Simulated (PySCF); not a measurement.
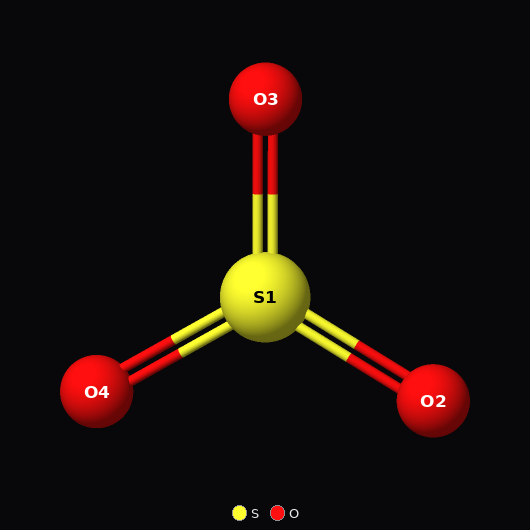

Sticks follow a distance rule. Harmonic vibrations computed with RKS-based PBE, S def2-TZVP, O def2-TZVP; non-relativistic; density fitting (PySCF 2.14.0) at a stationary point of the same level.

Question: Minimum or transition state?

Answer: A minimum: no imaginary frequency, and the lowest mode lies at 469 cm⁻¹.

Question: How many vibrational modes are there, and where do they lie?

Answer: 6 modes: 469, 497, 497, 1021, 1347, 1347 cm⁻¹.

Cost: the PySCF run behind this (4 atoms in its input) needed 17 s on 4 threads of Arm Neoverse V1. The host was shared, so the time is rough.
